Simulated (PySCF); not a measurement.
```yaml
atoms:
  - { symbol: O, position_ang: [-1.4376, -0.5103, -1.9895] }
  - { symbol: C, position_ang: [-1.0627, -0.6088, -0.8360] }
  - { symbol: C, position_ang: [-1.8055, 0.0181, 0.2745] }
  - { symbol: C, position_ang: [-2.9496, 0.6535, 0.0558] }
  - { symbol: F, position_ang: [-3.6574, 1.2232, 1.0316] }
  - { symbol: Si, position_ang: [0.5545, -1.5585, -0.4108] }
  - { symbol: C, position_ang: [1.9645, -0.2850, -0.4210] }
  - { symbol: Si, position_ang: [1.8042, 1.1758, 0.7920] }
  - { symbol: H, position_ang: [-1.3937, -0.0674, 1.2679] }
  - { symbol: H, position_ang: [-3.4100, 0.7646, -0.9167] }
  - { symbol: H, position_ang: [0.3870, -2.1583, 0.9192] }
  - { symbol: H, position_ang: [0.7368, -2.5856, -1.4362] }
  - { symbol: H, position_ang: [2.0585, 0.1171, -1.4310] }
  - { symbol: H, position_ang: [2.8979, -0.8105, -0.2177] }
  - { symbol: H, position_ang: [1.6822, 0.6601, 2.1581] }
  - { symbol: H, position_ang: [3.0024, 2.0135, 0.6954] }
  - { symbol: H, position_ang: [0.6214, 1.9707, 0.4544] }
```

Geometry: GFN2-xTB.

The calculation used PySCF, PBE0/def2-SVPD, SCF density, gas phase.

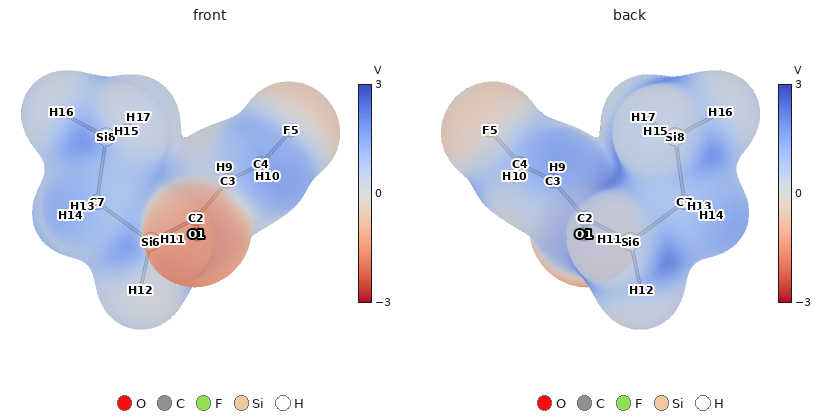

C4H9FOSi2. The molecular electrostatic potential painted on the density surface at 0.004 e/bohr³, seen from the front and from behind; the colour scale runs from red (negative) to blue (positive).

Describe the electrostatic potential map.

The most negative region (about −1.8 V) lies over O1, the most positive (about +2.1 V) over Si6 and Si8. O1 is a likely acceptor of a hydrogen bond.

What dipole moment does the calculation give?

Its dipole moment is 1.89 D.

Time and hardware: the TDDFT PBE0/def2-SVPD run behind this (17 atoms in its input) took 2.4 min (wall time) on one thread of Intel Xeon at 2.5 GHz, with a peak memory of 1 GiB. The host was shared with other jobs, which can slow a run.
